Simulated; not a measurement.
SiH$_{2}$SeICl: several calculations on one system

### Relaxation

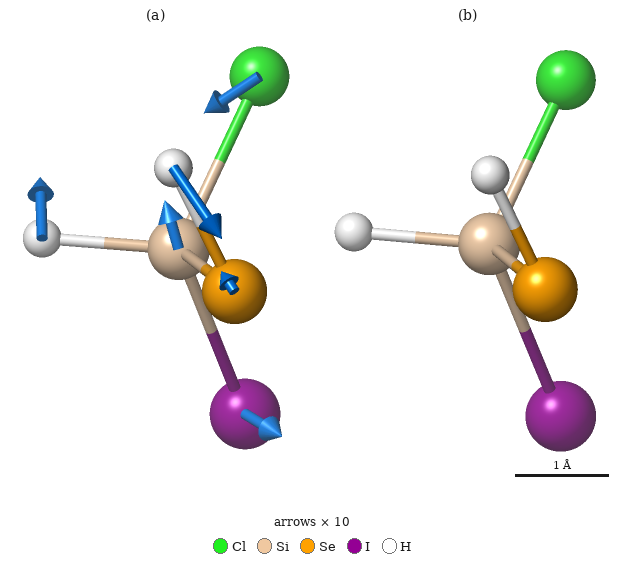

The structure of SiH$_{2}$SeICl before (left) and after (right) a relaxation, at one scale. The blue arrows give the displacements, 10 times their true length.

Style: ball-and-stick. Shown from a free direction.

The run was meant to prepare an end point of a later path (torsion) calculation, from a guessed geometry; whether the relaxed structure still is that end point isn't judged here.

These are results of RKS CAM-B3LYP/def2-SVP, not measurements.

Input
```yaml
crystal:
  periodic: [false, false, false]
  atoms:
    - { symbol: Cl, position_ang: [0.5447, -2.1247, 0.232] }
    - { symbol: Si, position_ang: [-0.1259, -0.1854, -0.4146] }
    - { symbol: Se, position_ang: [-0.2227, 1.2323, 1.3607] }
    - { symbol: I, position_ang: [-2.291, -0.3319, -1.4229] }
    - { symbol: H, position_ang: [0.8292, 0.3275, -1.4282] }
    - { symbol: H, position_ang: [1.3078, 1.0181, 1.6269] }
basis:
  gaussian: { orbitals: def2-SVP }
hamiltonian:
  xc: cam_b3lyp
relax:
  f_tol: 0.015
  max_steps: 40
output:
  orbitals: {}
```

Launched with:
```bash
dft run input.yaml --threads 2 --pin off --max-ram 3072MiB --backend cpu --events-out ev --progress --plain --runs-dir out
```

### What changed between the two?

The largest move after the best rigid fit is that of H6, 0.100 Å. Largest moves by element: H 0.100 Å, Cl 0.076 Å, I 0.069 Å, Si 0.055 Å, Se 0.029 Å. Near-neighbour distances that change, for instance: Se3–H6 1.568 → 1.472 Å, Cl1–Si2 2.151 → 2.061 Å, Si2–I4 2.393 → 2.442 Å, Si2–Se3 2.274 → 2.267 Å. Bond angles that change, for instance: Se3–Si2–I4 109.2° → 106.2°, Si2–Se3–H6 90.3° → 92.8°, Se3–Si2–H5 110.2° → 112.6°. After 4 geometry steps the energy has fallen by 17.0 kJ/mol. Largest force component: 1.7 eV/Å at the start, 0.013 eV/Å at the end.

### Relaxation

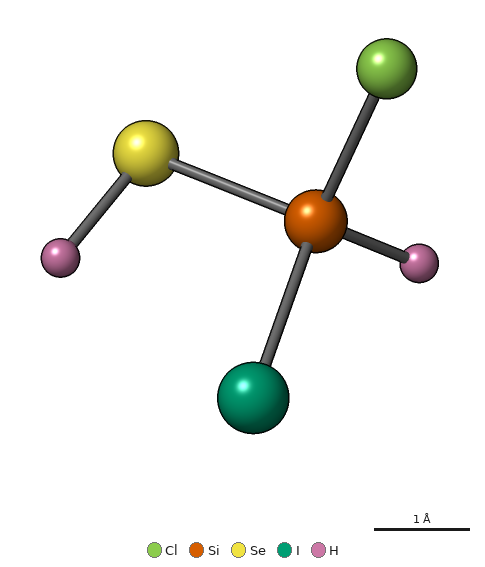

Starting structure of SiH2SeICl. The picture is a ball-and-stick view, seen at a tilt.

The run was meant to prepare an end point of a later path (torsion) calculation, from a guessed geometry; whether the relaxed structure still is that end point isn't judged here.

All numbers below come from an electronic-structure code, RKS CAM-B3LYP/def2-SVP.

Input
```yaml
crystal:
  periodic: [false, false, false]
  atoms:
    - { symbol: Cl, position_ang: [0.5447, -2.1247, 0.232] }
    - { symbol: Si, position_ang: [-0.1259, -0.1854, -0.4146] }
    - { symbol: Se, position_ang: [-0.2227, 1.2323, 1.3607] }
    - { symbol: I, position_ang: [-2.291, -0.3319, -1.4229] }
    - { symbol: H, position_ang: [0.8292, 0.3275, -1.4282] }
    - { symbol: H, position_ang: [-1.75398, 1.45788, 1.10876] }
basis:
  gaussian: { orbitals: def2-SVP }
hamiltonian:
  xc: cam_b3lyp
relax:
  f_tol: 0.015
  max_steps: 40
output:
  orbitals: {}
```

Launched with:
```bash
dft run input.yaml --threads 2 --pin off --max-ram 3072MiB --backend cpu --events-out ev --progress --plain --runs-dir out
```

> Predict the outcome.

H6 moves most after the best rigid fit: 0.81 Å. Largest moves by element: H 0.81 Å, Se 0.50 Å, Cl 0.40 Å, I 0.36 Å, Si 0.12 Å. Near-neighbour distances that change, for instance: Se3–H6 1.568 → 1.469 Å, Cl1–Si2 2.151 → 2.061 Å, Si2–I4 2.393 → 2.448 Å, Si2–Se3 2.274 → 2.265 Å. Bond angles that change, for instance: Se3–Si2–H5 110.2° → 106.2°, Se3–Si2–I4 109.2° → 112.5°, Si2–Se3–H6 90.3° → 93.2°. Among other motions, groups turn about Si2–Se3 by about 60°. After 11 accepted moves (12 points after the start) the energy has fallen by 0.254 eV. Largest force component: 1.8 eV/Å at the start, 0.0061 eV/Å at the end. The line search rejected the trial step at point 9 of the run, counted from 0. Cost: 50 s on 2 threads of Arm Neoverse V2, with other jobs on the host, peak memory 0.34 GiB.

Step by step:

```json
{"step": "0", "E − E(0), eV": "0.0000", "largest force component, eV/Å": "1.7588", "note": ""}
{"step": "1", "E − E(0), eV": "-0.1729", "largest force component, eV/Å": "0.5166", "note": ""}
{"step": "2", "E − E(0), eV": "-0.1978", "largest force component, eV/Å": "0.1172", "note": ""}
{"step": "3", "E − E(0), eV": "-0.1992", "largest force component, eV/Å": "0.0589", "note": ""}
{"step": "4", "E − E(0), eV": "-0.2005", "largest force component, eV/Å": "0.0986", "note": ""}
{"step": "5", "E − E(0), eV": "-0.2011", "largest force component, eV/Å": "0.6436", "note": ""}
{"step": "6", "E − E(0), eV": "-0.2337", "largest force component, eV/Å": "0.2232", "note": ""}
{"step": "7", "E − E(0), eV": "-0.2490", "largest force component, eV/Å": "0.0792", "note": ""}
{"step": "8", "E − E(0), eV": "-0.2511", "largest force component, eV/Å": "0.1419", "note": ""}
{"step": "9", "E − E(0), eV": "-0.2272", "largest force component, eV/Å": "0.6890", "note": "rejected"}
{"step": "10", "E − E(0), eV": "-0.2539", "largest force component, eV/Å": "0.0548", "note": ""}
{"step": "11", "E − E(0), eV": "-0.2544", "largest force component, eV/Å": "0.0249", "note": ""}
{"step": "12", "E − E(0), eV": "-0.2545", "largest force component, eV/Å": "0.0061", "note": ""}
```

The structure at the end:

```xyz
6

Cl    0.2627   -1.9145    0.4120
Si   -0.1792   -0.1156   -0.4906
Se   -0.3135    1.5788    1.0064
I    -2.2424   -0.3962   -1.7775
H     0.9148    0.2396   -1.4175
H    -1.4621    0.9837    1.7030
```

The end point in the same view:

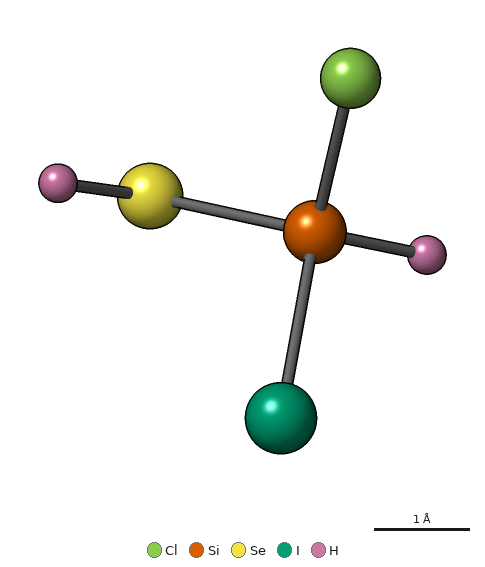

### Path

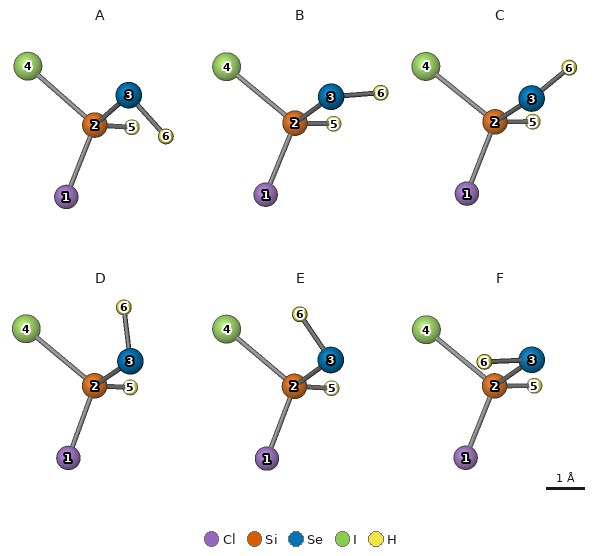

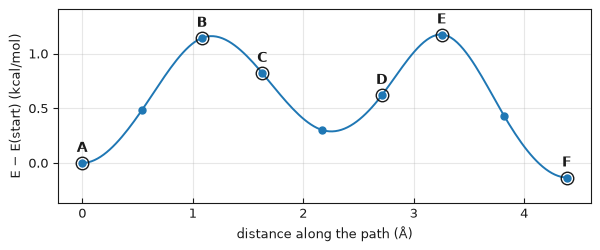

A search for the minimum-energy path of SiH₂SeICl by the nudged elastic band. Images are numbered from 0 (start) to 8 (end). Frames A to F are images 0, 2, 3, 5, 6, 8. A ball-and-stick model, seen from a free direction.

All numbers below come from RKS CAM-B3LYP/def2-SVP. Run with 7 movable images; climbing image; force threshold 0.05 eV/Å; iteration limit 60; starting path through a guess of the saddle point.

What happens along the path, and what is the barrier?

The path has more than one stage, and so few images may leave a stage unresolved. No bond forms or breaks between the ends. Bond angles that change up to the highest image, for instance: Se3–Si2–I4 106.2° → 110.8°, Cl1–Si2–Se3 112.0° → 109.8°. The energy climbs by 1.18 kcal/mol to image 6 and then falls by 1.31 kcal/mol, so the end point sits at −0.13 kcal/mol. The profile has 2 maxima (images 2, 6) with a dip at image 4 (+0.30 kcal/mol), so the process runs in steps. The band converged in 15 iterations. The largest component of the band force went from 470 to 0.027 eV/Å. The climbing image converged on the top of the path. Its vibrational analysis gives one imaginary mode (171i cm⁻¹), as a transition state must have.

Cost: 6.4 min on 2 threads of Arm Neoverse V2, on a shared host, peak memory 0.35 GiB.
